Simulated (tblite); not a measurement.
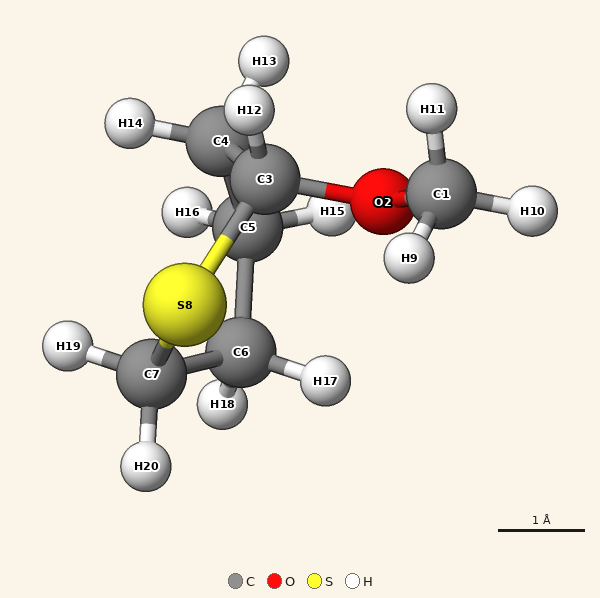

Fig. 1: The structure as given in the input (ball-and-stick view, seen at a tilt; atoms are numbered from 1 in the order of the input). Bond lengths as drawn: C–C 1.52 to 1.54 Å, C–H 1.09 to 1.10 Å, C–O 1.41 to 1.43 Å and C–S 1.83 to 1.84 Å.

**Run report: C6H12OS, geometry relaxation**

- system: C6H12OS
- method: GFN2-xTB geometry optimisation, gas phase (tblite 0.8.0)

### Input
```
{"job": {"xc": "GFN2-xTB", "basis": "xTB", "kind": "relax"}, "charge": 0, "multiplicity": 1}
C      2.385200    -0.009100     1.576700
O      1.247500    -0.460000     0.828500
C      1.010800     0.307500    -0.333300
C      0.204700    -0.542900    -1.324700
C     -1.104400    -1.100500    -0.735200
C     -1.813300    -0.158800     0.229600
C     -1.618500     1.311700    -0.117500
S      0.115300     1.867500     0.043100
H      2.228700     1.010400     1.942400
H      2.501200    -0.664000     2.446900
H      3.280800    -0.059700     0.966200
H      1.949800     0.576100    -0.808600
H      0.812600    -1.406700    -1.613200
H      0.002800     0.018000    -2.234500
H     -0.918000    -2.043300    -0.231200
H     -1.777500    -1.331000    -1.565900
H     -1.453500    -0.344300     1.257000
H     -2.879900    -0.402900     0.238900
H     -1.959900     1.512300    -1.129500
H     -2.219700     1.930300     0.561200
```

The first line tells a small driver script what to run in tblite; the rest is the geometry in Å.

Machine: 1 CPU thread, shared host.

Launched with:
```bash
OMP_NUM_THREADS=1 python <driver script> task.json out
```

### Output
```
step      E/eV     max force
  0    -715.04021    1.137
  1    -715.08179    0.380
  2    -715.09507    0.291
  3    -715.10880    0.315
  4    -715.11705    0.241
  5    -715.12217    0.169
  6    -715.12480    0.096
  7    -715.12661    0.109
  8    -715.12824    0.110
  9    -715.12993    0.121
 10    -715.13157    0.094
 11    -715.13332    0.110
 12    -715.13539    0.136
 13    -715.13779    0.137
 14    -715.14016    0.101
 15    -715.14220    0.102
 16    -715.14399    0.114
 17    -715.14573    0.112
 18    -715.14737    0.106
 19    -715.14858    0.075
 20    -715.14941    0.066
 21    -715.15016    0.070
 22    -715.15102    0.088
 23    -715.15190    0.073
 24    -715.15263    0.061
 25    -715.15320    0.052
 26    -715.15372    0.063
 27    -715.15428    0.065
 28    -715.15480    0.048
 29    -715.15521    0.043
 30    -715.15558    0.048
 31    -715.15600    0.051
 32    -715.15645    0.051
 33    -715.15688    0.062
 34    -715.15725    0.066
 35    -715.15763    0.065
 36    -715.15807    0.057
 37    -715.15857    0.049
 38    -715.15908    0.055
 39    -715.15960    0.083
 40    -715.16019    0.094
 41    -715.16082    0.074
 42    -715.16133    0.043
 43    -715.16168    0.045
 44    -715.16190    0.053
 45    -715.16207    0.041
 46    -715.16219    0.021
 47    -715.16219    0.021
 48    -715.16223    0.015
 49    -715.16229    0.017
 50    -715.16232    0.021
 51    -715.16241    0.026
 52    -715.16247    0.020
 53    -715.16253    0.016
 54    -715.16257    0.018
 55    -715.16263    0.018
 56    -715.16269    0.018
 57    -715.16274    0.013
 58    -715.16278    0.013
 59    -715.16281    0.014
 60    -715.16284    0.016
 61    -715.16288    0.012
 62    -715.16291    0.014
 63    -715.16294    0.013
 64    -715.16297    0.015
 65    -715.16301    0.013
 66    -715.16305    0.014
 67    -715.16308    0.013
 68    -715.16311    0.013
 69    -715.16314    0.013
 70    -715.16317    0.013
 71    -715.16320    0.012
 72    -715.16322    0.011
 73    -715.16324    0.010
 74    -715.16326    0.009
 75    -715.16328    0.009
 76    -715.16330    0.009
 77    -715.16331    0.009
 78    -715.16332    0.007
 79    -715.16333    0.008
 80    -715.16334    0.009
 81    -715.16336    0.012
 82    -715.16337    0.010
 83    -715.16338    0.009
 84    -715.16340    0.008
 85    -715.16341    0.007
 86    -715.16341    0.007
 87    -715.16342    0.006
 88    -715.16343    0.005
 89    -715.16343    0.006
 90    -715.16343    0.006
 91    -715.16344    0.006
 92    -715.16344    0.006
 93    -715.16345    0.005
 94    -715.16346    0.006
 95    -715.16346    0.005
 96    -715.16347    0.005
 97    -715.16347    0.004
```

### Trajectory as extended XYZ (Å, eV, eV/Å), 12 frames, from step=0 to step=97
```
20
Properties=species:S:1:pos:R:3:forces:R:3 step=0 energy=-715.04021
C     2.3852   -0.0091    1.5767   -0.7710  -0.2600   0.0820
O     1.2475   -0.4600    0.8285    0.6520   0.5600  -0.0020
C     1.0108    0.3075   -0.3333   -0.5480  -0.9720   0.2170
C     0.2047   -0.5429   -1.3247   -0.1120  -0.3980   0.2960
C    -1.1044   -1.1005   -0.7352   -0.0810   0.0230  -0.3810
C    -1.8133   -0.1588    0.2296    0.1970   0.0380   0.6200
C    -1.6185    1.3117   -0.1175   -0.4280  -0.2010   0.2140
S     0.1153    1.8675    0.0431   -0.0240   0.0050   0.0230
H     2.2287    1.0104    1.9424   -0.0020   0.0470  -0.1430
H     2.5012   -0.6640    2.4469   -0.1750  -0.0130  -0.2770
H     3.2808   -0.0597    0.9662    0.2100   0.0530  -0.1480
H     1.9498    0.5761   -0.8086    0.2750   0.3440  -0.0090
H     0.8126   -1.4067   -1.6132    0.1110   0.1390   0.0270
H     0.0028    0.0180   -2.2345    0.0120   0.2810   0.0870
H    -0.9180   -2.0433   -0.2312    0.1680  -0.0690   0.1540
H    -1.7775   -1.3310   -1.5659    0.0450   0.0690  -0.0850
H    -1.4535   -0.3443    1.2570    0.0590   0.1820  -0.3340
H    -2.8799   -0.4029    0.2389    0.0070   0.1690  -0.0590
H    -1.9599    1.5123   -1.1295    0.1000   0.0250  -0.2080
H    -2.2197    1.9303    0.5612    0.3020  -0.0210  -0.0740
20
Properties=species:S:1:pos:R:3:forces:R:3 step=8 energy=-715.12824
C     2.3674   -0.0061    1.5682   -0.0150  -0.0140   0.0010
O     1.2652   -0.4696    0.8257    0.0320   0.0240  -0.0040
C     0.9960    0.2677   -0.3208    0.0480  -0.0980  -0.0170
C     0.2022   -0.5675   -1.3126   -0.0740  -0.0050  -0.0120
C    -1.1124   -1.1131   -0.7417   -0.0240   0.0020   0.0240
C    -1.8074   -0.1612    0.2399    0.0290   0.0020   0.0110
C    -1.6293    1.3007   -0.1228   -0.0310  -0.0290  -0.0170
S     0.1064    1.8411    0.0462    0.0070   0.0800   0.0560
H     2.2178    1.0223    1.9186   -0.0620  -0.0530  -0.0300
H     2.4596   -0.6789    2.4178    0.0180   0.0280   0.0340
H     3.2852   -0.0424    0.9663   -0.0340   0.0030   0.0240
H     1.9309    0.6086   -0.7895    0.0270  -0.0010   0.0090
H     0.8282   -1.4076   -1.6259   -0.0260   0.0580  -0.0180
H     0.0098    0.0565   -2.1863   -0.0130   0.0280  -0.0180
H    -0.9101   -2.0493   -0.2205   -0.0260  -0.0020  -0.0190
H    -1.7816   -1.3275   -1.5785    0.0260  -0.0180   0.0160
H    -1.4157   -0.3217    1.2464    0.0400   0.0120  -0.0190
H    -2.8793   -0.3832    0.2536    0.0690  -0.0100   0.0550
H    -1.9477    1.5016   -1.1464    0.0110  -0.0040  -0.0240
H    -2.1905    1.9405    0.5591    0.0010  -0.0030  -0.0510
20
Properties=species:S:1:pos:R:3:forces:R:3 step=17 energy=-715.14573
C     2.3428   -0.0150    1.5740    0.0230   0.0210   0.0050
O     1.2728   -0.5130    0.8081   -0.0080   0.0230   0.0210
C     0.9980    0.2520   -0.3190    0.0370  -0.0990  -0.0380
C     0.1858   -0.5520   -1.3217   -0.0460  -0.0340  -0.0360
C    -1.1168   -1.1171   -0.7418   -0.0060   0.0240   0.0450
C    -1.7783   -0.1595    0.2561   -0.0080  -0.0030  -0.0210
C    -1.6192    1.2956   -0.1434    0.0130  -0.0220   0.0080
S     0.1147    1.8257    0.0802    0.0030   0.0970   0.0230
H     2.1405    1.0125    1.8970    0.0220  -0.0160   0.0130
H     2.4509   -0.6613    2.4426   -0.0720  -0.0130  -0.0200
H     3.2731   -0.0319    0.9907   -0.0220   0.0380   0.0300
H     1.9368    0.5974   -0.7808   -0.0390  -0.0100  -0.0150
H     0.8067   -1.3757   -1.6785    0.0030  -0.0030  -0.0340
H    -0.0285    0.1031   -2.1680    0.0020  -0.0040  -0.0120
H    -0.9154   -2.0569   -0.2246    0.0420   0.0320  -0.0450
H    -1.7930   -1.3333   -1.5749    0.0150   0.0540   0.0830
H    -1.3239   -0.2928    1.2414   -0.0290  -0.0160  -0.0420
H    -2.8428   -0.3943    0.3357    0.0210  -0.0130   0.0270
H    -1.9075    1.4769   -1.1808    0.0290  -0.0450   0.0240
H    -2.2020    1.9504    0.5047    0.0170  -0.0120  -0.0180
20
Properties=species:S:1:pos:R:3:forces:R:3 step=26 energy=-715.15372
C     2.3211   -0.0122    1.5826    0.0050   0.0140   0.0030
O     1.2708   -0.5183    0.7952   -0.0080  -0.0170  -0.0140
C     1.0006    0.2450   -0.3325    0.0330  -0.0340  -0.0420
C     0.1750   -0.5443   -1.3376   -0.0190  -0.0100  -0.0240
C    -1.1142   -1.1139   -0.7362   -0.0100   0.0080   0.0230
C    -1.7567   -0.1619    0.2765   -0.0100  -0.0040  -0.0050
C    -1.6021    1.2871   -0.1458    0.0190  -0.0100   0.0120
S     0.1286    1.8245    0.0877   -0.0220   0.0440  -0.0340
H     2.1094    1.0121    1.9081   -0.0360  -0.0020   0.0160
H     2.4057   -0.6652    2.4484   -0.0010  -0.0010  -0.0120
H     3.2635   -0.0109    1.0201   -0.0110  -0.0230   0.0220
H     1.9378    0.5825   -0.7998    0.0110   0.0240  -0.0060
H     0.7836   -1.3635   -1.7253    0.0290   0.0010   0.0230
H    -0.0478    0.1231   -2.1721   -0.0220   0.0130   0.0040
H    -0.8916   -2.0575   -0.2372   -0.0150   0.0100  -0.0110
H    -1.8162   -1.3149   -1.5494    0.0350  -0.0120   0.0130
H    -1.2864   -0.2926    1.2533    0.0090   0.0070  -0.0140
H    -2.8173   -0.4020    0.3806   -0.0040   0.0090   0.0020
H    -1.8695    1.4388   -1.1934   -0.0080  -0.0160   0.0370
H    -2.1996    1.9547    0.4739    0.0270  -0.0020   0.0050
20
Properties=species:S:1:pos:R:3:forces:R:3 step=35 energy=-715.15763
C     2.2956   -0.0136    1.5890    0.0020   0.0130   0.0070
O     1.2706   -0.5193    0.7699   -0.0110  -0.0270   0.0000
C     1.0108    0.2498   -0.3557    0.0040  -0.0290  -0.0180
C     0.1722   -0.5399   -1.3493   -0.0100  -0.0090  -0.0270
C    -1.1074   -1.1140   -0.7293   -0.0020   0.0050   0.0110
C    -1.7390   -0.1624    0.2913    0.0100  -0.0010   0.0000
C    -1.5872    1.2838   -0.1407    0.0110  -0.0070  -0.0030
S     0.1452    1.8340    0.0541   -0.0540   0.0140   0.0120
H     2.0613    1.0029    1.9218   -0.0010   0.0190   0.0100
H     2.3644   -0.6759    2.4490   -0.0110  -0.0090  -0.0050
H     3.2529   -0.0009    1.0535   -0.0080   0.0090   0.0060
H     1.9486    0.5860   -0.8241    0.0020  -0.0210   0.0040
H     0.7816   -1.3544   -1.7446    0.0010  -0.0130  -0.0060
H    -0.0728    0.1280   -2.1768    0.0180   0.0040  -0.0210
H    -0.8804   -2.0595   -0.2367    0.0040   0.0140   0.0030
H    -1.8161   -1.3142   -1.5365    0.0100  -0.0110   0.0150
H    -1.2596   -0.2949    1.2625    0.0230   0.0140   0.0050
H    -2.8003   -0.3964    0.4074    0.0170  -0.0050  -0.0100
H    -1.8703    1.4120   -1.1868   -0.0220   0.0550   0.0260
H    -2.1754    1.9596    0.4789    0.0160  -0.0150  -0.0080
20
Properties=species:S:1:pos:R:3:forces:R:3 step=44 energy=-715.16190
C     2.2547   -0.0126    1.5979    0.0050  -0.0010   0.0080
O     1.2646   -0.5264    0.7416   -0.0020  -0.0110   0.0030
C     1.0194    0.2436   -0.3867    0.0040   0.0010   0.0010
C     0.1732   -0.5438   -1.3754   -0.0020  -0.0050   0.0030
C    -1.0921   -1.1147   -0.7249   -0.0130   0.0030  -0.0050
C    -1.7087   -0.1573    0.2997   -0.0020  -0.0020  -0.0040
C    -1.5764    1.2903   -0.1336    0.0090  -0.0060   0.0060
S     0.1627    1.8362    0.0136   -0.0430   0.0290  -0.0090
H     1.9933    0.9941    1.9412   -0.0100   0.0030  -0.0060
H     2.3058   -0.6906    2.4466    0.0020   0.0010   0.0190
H     3.2297    0.0252    1.0974   -0.0120   0.0100  -0.0210
H     1.9621    0.5709   -0.8503    0.0070  -0.0060  -0.0020
H     0.7773   -1.3595   -1.7769   -0.0080  -0.0090  -0.0040
H    -0.0838    0.1224   -2.2012    0.0100  -0.0040   0.0090
H    -0.8506   -2.0525   -0.2241    0.0060   0.0130  -0.0080
H    -1.8162   -1.3290   -1.5134   -0.0060  -0.0090  -0.0100
H    -1.2081   -0.2792    1.2621   -0.0020  -0.0040  -0.0050
H    -2.7652   -0.4000    0.4365    0.0040   0.0020   0.0050
H    -1.9016    1.4352   -1.1653    0.0270   0.0000   0.0110
H    -2.1451    1.9583    0.5123    0.0240  -0.0050   0.0110
20
Properties=species:S:1:pos:R:3:forces:R:3 step=52 energy=-715.16247
C     2.2491   -0.0116    1.5993   -0.0020   0.0080  -0.0020
O     1.2614   -0.5283    0.7412    0.0030   0.0070   0.0020
C     1.0191    0.2417   -0.3882    0.0050   0.0020   0.0030
C     0.1720   -0.5439   -1.3775    0.0070  -0.0020   0.0020
C    -1.0931   -1.1142   -0.7263    0.0060  -0.0070  -0.0110
C    -1.7061   -0.1578    0.3009    0.0050  -0.0110  -0.0090
C    -1.5722    1.2895   -0.1314   -0.0080   0.0000   0.0070
S     0.1645    1.8377    0.0079    0.0170   0.0040   0.0090
H     1.9826    0.9945    1.9408   -0.0060  -0.0010   0.0000
H     2.3031   -0.6883    2.4497    0.0010   0.0080  -0.0080
H     3.2228    0.0316    1.0964   -0.0100   0.0020  -0.0020
H     1.9629    0.5674   -0.8511    0.0060  -0.0110   0.0030
H     0.7736   -1.3612   -1.7796   -0.0010  -0.0030  -0.0040
H    -0.0826    0.1235   -2.2030    0.0020  -0.0050   0.0060
H    -0.8472   -2.0506   -0.2258   -0.0060  -0.0040  -0.0040
H    -1.8168   -1.3308   -1.5146   -0.0110   0.0000   0.0020
H    -1.2020   -0.2827    1.2611   -0.0040   0.0030  -0.0030
H    -2.7623   -0.3991    0.4416    0.0030   0.0050  -0.0010
H    -1.8973    1.4367   -1.1623   -0.0040  -0.0040   0.0000
H    -2.1368    1.9567    0.5178   -0.0030   0.0110   0.0120
20
Properties=species:S:1:pos:R:3:forces:R:3 step=61 energy=-715.16288
C     2.2455   -0.0056    1.5989   -0.0010  -0.0010   0.0000
O     1.2574   -0.5285    0.7455    0.0070  -0.0070  -0.0010
C     1.0197    0.2371   -0.3875    0.0010   0.0040   0.0070
C     0.1727   -0.5471   -1.3782    0.0070   0.0040   0.0030
C    -1.0951   -1.1150   -0.7299    0.0070  -0.0050  -0.0090
C    -1.7048   -0.1592    0.3000    0.0030  -0.0090  -0.0060
C    -1.5678    1.2897   -0.1263   -0.0060  -0.0020  -0.0010
S     0.1701    1.8359    0.0082    0.0080  -0.0010  -0.0080
H     1.9747    0.9998    1.9396   -0.0010  -0.0030   0.0010
H     2.3075   -0.6805    2.4497    0.0020   0.0040   0.0000
H     3.2155    0.0418    1.0896    0.0020   0.0050   0.0090
H     1.9669    0.5570   -0.8478   -0.0060   0.0000  -0.0050
H     0.7741   -1.3646   -1.7805   -0.0070  -0.0020   0.0000
H    -0.0789    0.1223   -2.2029   -0.0010  -0.0060   0.0000
H    -0.8530   -2.0543   -0.2329   -0.0040   0.0000   0.0050
H    -1.8201   -1.3280   -1.5181   -0.0050   0.0100  -0.0050
H    -1.2018   -0.2897    1.2599   -0.0030   0.0030   0.0010
H    -2.7622   -0.3964    0.4384    0.0010  -0.0010   0.0050
H    -1.8962    1.4398   -1.1556   -0.0030   0.0050  -0.0050
H    -2.1292    1.9563    0.5267    0.0000   0.0020   0.0080
20
Properties=species:S:1:pos:R:3:forces:R:3 step=70 energy=-715.16317
C     2.2447   -0.0001    1.6010   -0.0040   0.0000  -0.0030
O     1.2618   -0.5315    0.7464    0.0000  -0.0050  -0.0010
C     1.0219    0.2311   -0.3882    0.0030   0.0080   0.0060
C     0.1738   -0.5526   -1.3783    0.0090   0.0090   0.0010
C    -1.0980   -1.1151   -0.7340    0.0050   0.0000  -0.0070
C    -1.7039   -0.1602    0.2985    0.0010  -0.0070   0.0020
C    -1.5661    1.2899   -0.1232   -0.0020  -0.0030   0.0030
S     0.1743    1.8326    0.0019    0.0030  -0.0060   0.0000
H     1.9640    1.0028    1.9404    0.0020   0.0020   0.0040
H     2.3127   -0.6733    2.4528   -0.0050   0.0000  -0.0050
H     3.2150    0.0563    1.0932    0.0010   0.0030   0.0040
H     1.9685    0.5499   -0.8502    0.0000   0.0020  -0.0060
H     0.7728   -1.3717   -1.7810   -0.0060  -0.0030   0.0060
H    -0.0751    0.1179   -2.2027    0.0030  -0.0020  -0.0070
H    -0.8641   -2.0583   -0.2406   -0.0050  -0.0010  -0.0010
H    -1.8233   -1.3169   -1.5250   -0.0050  -0.0050  -0.0010
H    -1.2011   -0.2927    1.2580    0.0100  -0.0030   0.0030
H    -2.7609   -0.3978    0.4384   -0.0060   0.0070   0.0020
H    -1.9012    1.4472   -1.1494   -0.0030  -0.0020   0.0020
H    -2.1208    1.9533    0.5389   -0.0020   0.0070  -0.0020
20
Properties=species:S:1:pos:R:3:forces:R:3 step=79 energy=-715.16333
C     2.2435    0.0035    1.6024   -0.0030   0.0000  -0.0020
O     1.2660   -0.5325    0.7443   -0.0070  -0.0020   0.0030
C     1.0234    0.2292   -0.3903    0.0010   0.0050   0.0040
C     0.1743   -0.5554   -1.3790    0.0080   0.0020   0.0010
C    -1.1010   -1.1141   -0.7375    0.0030   0.0020  -0.0020
C    -1.7026   -0.1611    0.2992    0.0010   0.0000   0.0020
C    -1.5649    1.2899   -0.1198    0.0010   0.0000   0.0000
S     0.1766    1.8309   -0.0007   -0.0010  -0.0020  -0.0020
H     1.9572    1.0044    1.9432   -0.0060   0.0000   0.0020
H     2.3118   -0.6711    2.4530    0.0000   0.0000  -0.0030
H     3.2151    0.0668    1.0983    0.0010  -0.0030  -0.0010
H     1.9691    0.5477   -0.8546    0.0000   0.0020  -0.0040
H     0.7713   -1.3780   -1.7769    0.0030  -0.0030   0.0000
H    -0.0692    0.1133   -2.2067   -0.0040  -0.0040  -0.0010
H    -0.8722   -2.0604   -0.2472   -0.0010   0.0000  -0.0010
H    -1.8266   -1.3107   -1.5295   -0.0050   0.0030   0.0010
H    -1.1961   -0.2979    1.2563    0.0040   0.0030   0.0040
H    -2.7599   -0.3960    0.4419   -0.0010  -0.0030   0.0020
H    -1.9049    1.4482   -1.1442    0.0050   0.0000  -0.0010
H    -2.1162    1.9540    0.5447   -0.0010  -0.0030   0.0000
20
Properties=species:S:1:pos:R:3:forces:R:3 step=88 energy=-715.16343
C     2.2401    0.0053    1.6029    0.0000  -0.0020  -0.0010
O     1.2658   -0.5320    0.7423   -0.0030  -0.0030   0.0020
C     1.0238    0.2296   -0.3925    0.0000   0.0010   0.0040
C     0.1754   -0.5574   -1.3799    0.0040   0.0010   0.0000
C    -1.1020   -1.1130   -0.7391    0.0010   0.0010  -0.0010
C    -1.6995   -0.1617    0.3013    0.0010   0.0030   0.0010
C    -1.5633    1.2894   -0.1176    0.0020   0.0030  -0.0020
S     0.1781    1.8313   -0.0028   -0.0010   0.0010  -0.0010
H     1.9496    1.0044    1.9455   -0.0010  -0.0010   0.0000
H     2.3098   -0.6711    2.4519   -0.0020   0.0000   0.0000
H     3.2124    0.0723    1.1004    0.0010   0.0020  -0.0020
H     1.9693    0.5480   -0.8577    0.0000  -0.0010   0.0010
H     0.7734   -1.3819   -1.7725   -0.0010  -0.0020  -0.0030
H    -0.0664    0.1074   -2.2111   -0.0010   0.0020   0.0010
H    -0.8778   -2.0623   -0.2529    0.0000   0.0000   0.0000
H    -1.8300   -1.3023   -1.5307    0.0000  -0.0010  -0.0020
H    -1.1898   -0.2988    1.2567    0.0030   0.0000   0.0010
H    -2.7563   -0.3972    0.4471    0.0000  -0.0010   0.0040
H    -1.9036    1.4478   -1.1418   -0.0040  -0.0010  -0.0010
H    -2.1142    1.9530    0.5477    0.0010   0.0000  -0.0010
20
Properties=species:S:1:pos:R:3:forces:R:3 step=97 energy=-715.16347
C     2.2376    0.0056    1.6034   -0.0010   0.0000   0.0010
O     1.2641   -0.5325    0.7424   -0.0010  -0.0020   0.0010
C     1.0238    0.2288   -0.3928    0.0010   0.0010   0.0020
C     0.1760   -0.5583   -1.3806    0.0010   0.0020  -0.0010
C    -1.1022   -1.1122   -0.7402   -0.0010  -0.0010   0.0000
C    -1.6964   -0.1615    0.3026   -0.0010   0.0020   0.0010
C    -1.5631    1.2894   -0.1178    0.0020   0.0020  -0.0010
S     0.1784    1.8315   -0.0064    0.0000   0.0030  -0.0020
H     1.9446    1.0036    1.9470    0.0020   0.0010   0.0030
H     2.3083   -0.6718    2.4515    0.0010   0.0010   0.0010
H     3.2096    0.0756    1.1007    0.0000   0.0000   0.0010
H     1.9701    0.5466   -0.8566    0.0010  -0.0010  -0.0030
H     0.7735   -1.3835   -1.7726    0.0000   0.0000  -0.0020
H    -0.0649    0.1066   -2.2119   -0.0010   0.0020  -0.0030
H    -0.8800   -2.0629   -0.2560    0.0010  -0.0030   0.0010
H    -1.8310   -1.2982   -1.5318   -0.0030  -0.0010   0.0000
H    -1.1821   -0.2978    1.2557    0.0020  -0.0010   0.0000
H    -2.7521   -0.3980    0.4535   -0.0030  -0.0030   0.0000
H    -1.9064    1.4463   -1.1414    0.0000   0.0000  -0.0010
H    -2.1128    1.9534    0.5480    0.0000  -0.0020   0.0000
```

### Results in brief

```json
{"quantity": "outcome", "value": "converged"}
{"quantity": "total energy", "value": "−715.1635 eV"}
{"quantity": "wall time", "value": "0.57 s"}
{"quantity": "peak memory", "value": "0.19 GiB"}
```

Hardware used: one thread of Arm Neoverse V2. The machine was shared with other jobs.
